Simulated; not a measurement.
**CH₃Cl₃STi: molecular dynamics (part 2 of 2)**

Continued. System: CH₃Cl₃STi, SMILES C[S][Ti]([Cl])([Cl])[Cl]. Method: RKS PBE/def2-SVP. The geometry comes from this level: PBE0-D4/def2-TZVP.

Geometry of the input (Å):
```
C  0.0825  -1.4037  0.7896
S  1.2932  -0.4721  -0.1998
Ti 0.0557  1.2941  -0.7788
Cl -1.6836  0.5494  -1.8654
Cl 1.3703  2.5243  -1.9858
Cl -0.6038  2.2664  1.0597
H  -0.2440  -0.8159  1.6465
H  -0.7730  -1.6867  0.1778
H  0.5913  -2.3018  1.1393
```

### Trajectory as extended XYZ, continued
```
9
Properties=species:S:1:pos:R:3:forces:R:3 step=10 time_fs=10.0 energy=-72564.95107 temperature=712.7
C     0.0228   -1.4497    0.7603    3.5996  -0.5774   0.4986
S     1.3131   -0.4508   -0.2404   -1.0940  -0.1767   0.3671
Ti    0.0234    1.3175   -0.7797    0.4815   0.2967   0.9077
Cl   -1.6441    0.5184   -1.8688   -0.6318  -0.2029  -0.3683
Cl    1.3874    2.4820   -1.9995    0.0337   0.1263  -0.0821
Cl   -0.6154    2.3123    1.1246    0.1197  -0.2482  -0.4949
H    -0.3183   -0.9622    1.6599    0.0043   0.7976   0.7845
H    -0.8230   -1.8297    0.2626   -1.3799  -0.5795  -1.5778
H     0.7420   -2.2964    1.0444   -1.1331   0.5640  -0.0348
9
Properties=species:S:1:pos:R:3:forces:R:3 step=11 time_fs=11.0 energy=-72565.03740 temperature=795.6
C     0.0262   -1.4572    0.7595    0.7603   0.7398  -0.3976
S     1.3137   -0.4487   -0.2441   -1.0971  -0.2454   0.4154
Ti    0.0206    1.3202   -0.7791    0.5118   0.3005   0.9658
Cl   -1.6409    0.5150   -1.8696   -0.6529  -0.2053  -0.3801
Cl    1.3892    2.4780   -2.0010    0.0234   0.1261  -0.0762
Cl   -0.6164    2.3167    1.1306    0.1322  -0.2713  -0.5447
H    -0.3046   -0.9565    1.6777    0.0095   0.4746   0.1232
H    -0.8390   -1.8636    0.2223   -0.1227   0.1905  -0.5980
H     0.6810   -2.2621    1.0333    0.4355  -1.1094   0.4922
9
Properties=species:S:1:pos:R:3:forces:R:3 step=12 time_fs=12.0 energy=-72564.86931 temperature=630.4
C     0.0301   -1.4641    0.7583   -2.0549   2.6667  -1.3586
S     1.3140   -0.4468   -0.2477   -1.0927  -0.3406   0.4782
Ti    0.0178    1.3229   -0.7782    0.5339   0.3053   1.0127
Cl   -1.6379    0.5116   -1.8706   -0.6675  -0.2057  -0.3873
Cl    1.3910    2.4740   -2.0025    0.0130   0.1248  -0.0690
Cl   -0.6175    2.3210    1.1365    0.1436  -0.2932  -0.5902
H    -0.2908   -0.9462    1.6968    0.0204   0.1230  -0.5495
H    -0.8562   -1.8958    0.1762    0.8723   0.8448   0.2829
H     0.6241   -2.2385    1.0269    2.2320  -3.2250   1.1810
9
Properties=species:S:1:pos:R:3:forces:R:3 step=13 time_fs=13.0 energy=-72564.71400 temperature=479.0
C     0.0324   -1.4689    0.7561   -3.2050   3.4529  -1.7975
S     1.3140   -0.4449   -0.2511   -1.0826  -0.4428   0.5426
Ti    0.0152    1.3257   -0.7772    0.5504   0.3103   1.0479
Cl   -1.6351    0.5081   -1.8716   -0.6772  -0.2044  -0.3906
Cl    1.3929    2.4700   -2.0041    0.0027   0.1226  -0.0609
Cl   -0.6184    2.3252    1.1422    0.1536  -0.3134  -0.6304
H    -0.2768   -0.9347    1.7106   -0.0067  -0.1482  -1.0275
H    -0.8651   -1.9198    0.1328    1.3956   1.2506   0.8733
H     0.5886   -2.2456    1.0318    2.8693  -4.0275   1.4431
9
Properties=species:S:1:pos:R:3:forces:R:3 step=14 time_fs=14.0 energy=-72564.80489 temperature=560.1
C     0.0321   -1.4709    0.7524   -2.2198   1.9420  -1.3773
S     1.3137   -0.4432   -0.2544   -1.0617  -0.5254   0.5921
Ti    0.0127    1.3285   -0.7759    0.5659   0.3135   1.0714
Cl   -1.6325    0.5045   -1.8727   -0.6833  -0.2020  -0.3906
Cl    1.3947    2.4660   -2.0057   -0.0077   0.1203  -0.0520
Cl   -0.6194    2.3293    1.1477    0.1619  -0.3316  -0.6646
H    -0.2628   -0.9246    1.7146   -0.0815  -0.2974  -1.2391
H    -0.8605   -1.9319    0.0977    1.5269   1.4313   1.1825
H     0.5805   -2.2914    1.0505    1.7994  -2.4506   0.8777
9
Properties=species:S:1:pos:R:3:forces:R:3 step=15 time_fs=15.0 energy=-72564.91741 temperature=677.2
C     0.0301   -1.4713    0.7476   -0.5347  -0.2534  -0.6768
S     1.3130   -0.4416   -0.2575   -1.0275  -0.5824   0.6245
Ti    0.0102    1.3314   -0.7745    0.5825   0.3129   1.0838
Cl   -1.6300    0.5009   -1.8739   -0.6860  -0.1982  -0.3866
Cl    1.3965    2.4621   -2.0072   -0.0188   0.1176  -0.0423
Cl   -0.6203    2.3334    1.1531    0.1683  -0.3483  -0.6935
H    -0.2497   -0.9173    1.7067   -0.1929  -0.3252  -1.1871
H    -0.8414   -1.9303    0.0740    1.3548   1.4142   1.2429
H     0.5897   -2.3606    1.0777    0.3542  -0.1372   0.0352
9
Properties=species:S:1:pos:R:3:forces:R:3 step=16 time_fs=16.0 energy=-72564.90980 temperature=675.5
C     0.0276   -1.4720    0.7423    0.9428  -1.6992  -0.1630
S     1.3120   -0.4402   -0.2604   -0.9791  -0.6178   0.6438
Ti    0.0079    1.3344   -0.7728    0.5998   0.3073   1.0857
Cl   -1.6277    0.4973   -1.8752   -0.6845  -0.1922  -0.3778
Cl    1.3983    2.4582   -2.0088   -0.0309   0.1145  -0.0313
Cl   -0.6211    2.3373    1.1583    0.1731  -0.3639  -0.7185
H    -0.2383   -0.9132    1.6875   -0.3305  -0.2339  -0.8935
H    -0.8093   -1.9152    0.0621    0.8819   1.1904   1.0283
H     0.6023   -2.4312    1.1052   -0.5726   1.4949  -0.5738
9
Properties=species:S:1:pos:R:3:forces:R:3 step=17 time_fs=17.0 energy=-72564.83208 temperature=593.7
C     0.0259   -1.4740    0.7368    2.2779  -2.2724   0.2434
S     1.3108   -0.4389   -0.2631   -0.9159  -0.6334   0.6520
Ti    0.0057    1.3374   -0.7709    0.6157   0.2965   1.0777
Cl   -1.6257    0.4936   -1.8767   -0.6777  -0.1831  -0.3638
Cl    1.4001    2.4543   -2.0104   -0.0442   0.1110  -0.0192
Cl   -0.6219    2.3411    1.1633    0.1765  -0.3783  -0.7404
H    -0.2302   -0.9113    1.6596   -0.4853  -0.0299  -0.4065
H    -0.7687   -1.8886    0.0601    0.0561   0.7407   0.4629
H     0.6093   -2.4876    1.1272   -1.0031   2.3487  -0.9061
9
Properties=species:S:1:pos:R:3:forces:R:3 step=18 time_fs=18.0 energy=-72564.73479 temperature=490.3
C     0.0260   -1.4778    0.7315    3.6077  -2.2590   0.7502
S     1.3092   -0.4379   -0.2656   -0.8380  -0.6301   0.6505
Ti    0.0037    1.3405   -0.7688    0.6284   0.2810   1.0603
Cl   -1.6237    0.4898   -1.8782   -0.6648  -0.1706  -0.3447
Cl    1.4019    2.4505   -2.0120   -0.0582   0.1075  -0.0063
Cl   -0.6227    2.3449    1.1681    0.1789  -0.3911  -0.7594
H    -0.2266   -0.9097    1.6279   -0.6363   0.2423   0.1602
H    -0.7275   -1.8550    0.0625   -1.0768   0.1220  -0.4519
H     0.6068   -2.5214    1.1405   -1.1409   2.6979  -1.0588
9
Properties=species:S:1:pos:R:3:forces:R:3 step=19 time_fs=19.0 energy=-72564.67935 temperature=437.7
C     0.0290   -1.4835    0.7268    4.5898  -1.9641   1.2555
S     1.3074   -0.4371   -0.2679   -0.7453  -0.6099   0.6416
Ti    0.0018    1.3437   -0.7664    0.6372   0.2616   1.0344
Cl   -1.6220    0.4860   -1.8798   -0.6457  -0.1552  -0.3212
Cl    1.4037    2.4467   -2.0137   -0.0724   0.1041   0.0071
Cl   -0.6234    2.3485    1.1727    0.1805  -0.4021  -0.7751
H    -0.2292   -0.9057    1.5977   -0.7410   0.4761   0.6161
H    -0.6966   -1.8202    0.0606   -2.1115  -0.4167  -1.3696
H     0.5934   -2.5295    1.1438   -1.0916   2.7062  -1.0888
9
Properties=species:S:1:pos:R:3:forces:R:3 step=20 time_fs=20.0 energy=-72564.76831 temperature=535.4
C     0.0357   -1.4907    0.7231    4.4439  -1.5410   1.2314
S     1.3054   -0.4364   -0.2701   -0.6398  -0.5767   0.6287
Ti   -0.0001    1.3469   -0.7639    0.6425   0.2397   1.0007
Cl   -1.6205    0.4821   -1.8815   -0.6206  -0.1382  -0.2939
Cl    1.4055    2.4429   -2.0153   -0.0865   0.1005   0.0210
Cl   -0.6240    2.3521    1.1770    0.1813  -0.4110  -0.7871
H    -0.2389   -0.8972    1.5734   -0.7436   0.5344   0.7696
H    -0.6860   -1.7893    0.0456   -2.3324  -0.5506  -1.5936
H     0.5695   -2.5116    1.1365   -0.8448   2.3429  -0.9769
9
Properties=species:S:1:pos:R:3:forces:R:3 step=21 time_fs=21.0 energy=-72564.97319 temperature=743.9
C     0.0459   -1.4992    0.7204    2.8159  -0.6251   0.3662
S     1.3032   -0.4359   -0.2720   -0.5291  -0.5402   0.6165
Ti   -0.0017    1.3502   -0.7611    0.6438   0.2170   0.9601
Cl   -1.6191    0.4782   -1.8833   -0.5899  -0.1204  -0.2630
Cl    1.4072    2.4392   -2.0169   -0.1004   0.0966   0.0354
Cl   -0.6246    2.3555    1.1812    0.1815  -0.4183  -0.7953
H    -0.2557   -0.8836    1.5564   -0.6046   0.3412   0.5648
H    -0.6976   -1.7637    0.0153   -1.5271  -0.3135  -0.8684
H     0.5375   -2.4713    1.1200   -0.2901   1.3626  -0.6163
9
Properties=species:S:1:pos:R:3:forces:R:3 step=22 time_fs=22.0 energy=-72565.05258 temperature=818.3
C     0.0585   -1.5082    0.7180    0.2114   1.4605  -1.0712
S     1.3008   -0.4356   -0.2738   -0.4258  -0.5127   0.6097
Ti   -0.0033    1.3535   -0.7582    0.6389   0.1946   0.9124
Cl   -1.6179    0.4743   -1.8852   -0.5534  -0.1016  -0.2278
Cl    1.4089    2.4354   -2.0185   -0.1143   0.0919   0.0510
Cl   -0.6252    2.3588    1.1852    0.1811  -0.4244  -0.8005
H    -0.2782   -0.8667    1.5448   -0.3374  -0.0468   0.1412
H    -0.7239   -1.7410   -0.0234   -0.3128  -0.0614   0.2304
H     0.5027   -2.4179    1.0975    0.7122  -0.6003   0.1549
9
Properties=species:S:1:pos:R:3:forces:R:3 step=23 time_fs=23.0 energy=-72564.84942 temperature=614.2
C     0.0712   -1.5160    0.7147   -2.4933   4.5104  -2.6276
S     1.2983   -0.4354   -0.2753   -0.3367  -0.4945   0.6069
Ti   -0.0047    1.3568   -0.7550    0.6271   0.1722   0.8576
Cl   -1.6168    0.4703   -1.8871   -0.5120  -0.0813  -0.1885
Cl    1.4106    2.4317   -2.0200   -0.1281   0.0863   0.0678
Cl   -0.6257    2.3620    1.1889    0.1802  -0.4293  -0.8030
H    -0.3041   -0.8503    1.5346   -0.0123  -0.4747  -0.2731
H    -0.7532   -1.7189   -0.0598    0.6923   0.0096   1.1014
H     0.4746   -2.3703    1.0765    1.9829  -3.2988   1.2584
9
Properties=species:S:1:pos:R:3:forces:R:3 step=24 time_fs=24.0 energy=-72564.64384 temperature=415.2
C     0.0819   -1.5202    0.7094   -4.0278   6.2290  -3.4045
S     1.2957   -0.4354   -0.2767   -0.2572  -0.4634   0.5949
Ti   -0.0060    1.3602   -0.7517    0.6107   0.1480   0.7955
Cl   -1.6159    0.4663   -1.8891   -0.4674  -0.0586  -0.1464
Cl    1.4123    2.4280   -2.0216   -0.1419   0.0807   0.0853
Cl   -0.6262    2.3651    1.1924    0.1787  -0.4323  -0.8025
H    -0.3301   -0.8383    1.5217    0.2810  -0.7876  -0.5122
H    -0.7759   -1.6967   -0.0858    1.2913  -0.0684   1.5594
H     0.4656   -2.3541    1.0675    2.5326  -4.6474   1.8304
9
Properties=species:S:1:pos:R:3:forces:R:3 step=25 time_fs=25.0 energy=-72564.75512 temperature=515.0
C     0.0894   -1.5194    0.7012   -3.6831   4.7673  -2.7397
S     1.2930   -0.4355   -0.2780   -0.1779  -0.3974   0.5612
Ti   -0.0072    1.3636   -0.7482    0.5918   0.1200   0.7256
Cl   -1.6151    0.4623   -1.8912   -0.4210  -0.0322  -0.1025
Cl    1.4139    2.4244   -2.0232   -0.1554   0.0759   0.1029
Cl   -0.6266    2.3681    1.1958    0.1764  -0.4327  -0.7988
H    -0.3534   -0.8339    1.5039    0.4806  -0.9033  -0.5203
H    -0.7863   -1.6752   -0.0968    1.5117  -0.2167   1.6393
H     0.4808   -2.3825    1.0760    1.6770  -2.9808   1.1322
9
Properties=species:S:1:pos:R:3:forces:R:3 step=26 time_fs=26.0 energy=-72564.91355 temperature=678.2
C     0.0939   -1.5148    0.6909   -2.4341   2.0559  -1.4878
S     1.2902   -0.4357   -0.2790   -0.0969  -0.3029   0.5110
Ti   -0.0082    1.3671   -0.7446    0.5696   0.0856   0.6491
Cl   -1.6144    0.4583   -1.8932   -0.3734  -0.0010  -0.0572
Cl    1.4155    2.4207   -2.0247   -0.1690   0.0718   0.1207
Cl   -0.6269    2.3709    1.1989    0.1735  -0.4309  -0.7925
H    -0.3721   -0.8382    1.4811    0.5674  -0.8193  -0.3113
H    -0.7822   -1.6557   -0.0922    1.4006  -0.4009   1.3942
H     0.5120   -2.4394    1.0954    0.3623  -0.2583  -0.0262
9
Properties=species:S:1:pos:R:3:forces:R:3 step=27 time_fs=27.0 energy=-72564.90106 temperature=673.0
C     0.0965   -1.5085    0.6794   -1.1043   0.0243  -0.4317
S     1.2874   -0.4361   -0.2799   -0.0179  -0.1966   0.4544
Ti   -0.0092    1.3705   -0.7408    0.5424   0.0434   0.5676
Cl   -1.6138    0.4543   -1.8953   -0.3244   0.0355  -0.0106
Cl    1.4170    2.4171   -2.0262   -0.1826   0.0680   0.1389
Cl   -0.6273    2.3736    1.2017    0.1702  -0.4272  -0.7847
H    -0.3854   -0.8503    1.4553    0.5416  -0.5668   0.0766
H    -0.7646   -1.6400   -0.0742    0.9406  -0.6184   0.8227
H     0.5468   -2.4989    1.1146   -0.5657   1.6379  -0.8333
9
Properties=species:S:1:pos:R:3:forces:R:3 step=28 time_fs=28.0 energy=-72564.77564 temperature=542.6
C     0.0982   -1.5022    0.6675    0.2769  -1.1370   0.4440
S     1.2847   -0.4365   -0.2807    0.0551  -0.0870   0.3950
Ti   -0.0100    1.3740   -0.7370    0.5095  -0.0064   0.4825
Cl   -1.6133    0.4502   -1.8974   -0.2740   0.0764   0.0369
Cl    1.4185    2.4134   -2.0276   -0.1959   0.0648   0.1573
Cl   -0.6275    2.3763    1.2044    0.1666  -0.4214  -0.7751
H    -0.3936   -0.8678    1.4302    0.4197  -0.2026   0.5717
H    -0.7381   -1.6303   -0.0483    0.0941  -0.8675  -0.0822
H     0.5762   -2.5427    1.1258   -1.0519   2.5807  -1.2302
9
Properties=species:S:1:pos:R:3:forces:R:3 step=29 time_fs=29.0 energy=-72564.63693 temperature=397.9
C     0.1002   -1.4968    0.6559    1.6652  -1.7032   1.2665
S     1.2819   -0.4369   -0.2813    0.1210   0.0244   0.3305
Ti   -0.0108    1.3775   -0.7330    0.4719  -0.0623   0.3948
Cl   -1.6128    0.4462   -1.8995   -0.2221   0.1196   0.0845
Cl    1.4199    2.4098   -2.0290   -0.2088   0.0623   0.1757
Cl   -0.6278    2.3788    1.2069    0.1628  -0.4133  -0.7630
H    -0.3977   -0.8873    1.4106    0.2555   0.1670   1.0358
H    -0.7106   -1.6288   -0.0231   -0.9986  -1.1168  -1.1575
H     0.5955   -2.5619    1.1252   -1.2469   2.9223  -1.3674
9
Properties=species:S:1:pos:R:3:forces:R:3 step=30 time_fs=30.0 energy=-72564.59884 temperature=363.7
C     0.1034   -1.4928    0.6454    2.4982  -1.8458   1.8143
S     1.2791   -0.4373   -0.2819    0.1846   0.1400   0.2566
Ti   -0.0114    1.3810   -0.7289    0.4318  -0.1217   0.3050
Cl   -1.6125    0.4423   -1.9015   -0.1690   0.1626   0.1316
Cl    1.4213    2.4062   -2.0304   -0.2206   0.0609   0.1936
Cl   -0.6279    2.3812    1.2091    0.1587  -0.4027  -0.7473
H    -0.3994   -0.9052    1.4009    0.1392   0.4016   1.2792
H    -0.6926   -1.6380   -0.0091   -1.7903  -1.2642  -1.9015
H     0.6029   -2.5531    1.1116   -1.2326   2.8694  -1.3316
```

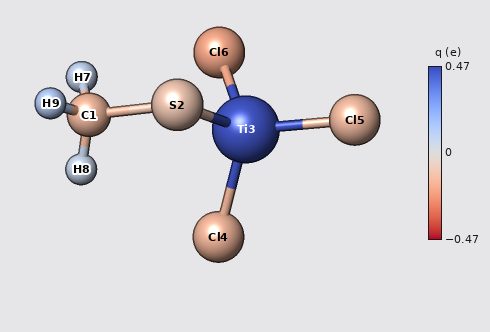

Mulliken charges, as the colour of each atom (ball-and-stick view, seen at a tilt; atoms are numbered from 1 in the order of the input). By element: C −0.14, S −0.10, Ti +0.45, Cl −0.19 to −0.13 and H +0.06 to +0.12 e.

### Summary

| quantity | value |
| --- | --- |
| outcome | finished |
| mean temperature over the second half | 573 K |
| trajectory | 30 steps, 30 fs |
| ensemble | nvt_nose_hoover |
| temperature in the input | 1000 K |
| time step | 1 fs |
| potential energy (last step) | −72564.5989 eV |
| SCF solution under orbital rotations (last step) | stable |
| largest force (length of the vector) (last step) | 3.597 eV/Å |
| dipole moment (last step) | 1.71 D |
| hardware | 8 threads of Arm Neoverse V2, 23 GiB of memory available, shared host |
| wall time | 31 s (CPU time 3.7 min) |
| peak memory | 0.25 GiB |

### Notes

So short a trajectory is not equilibrated. The mean temperature stays far from the 1000 K of the thermostat over the second half: the run isn't equilibrated.
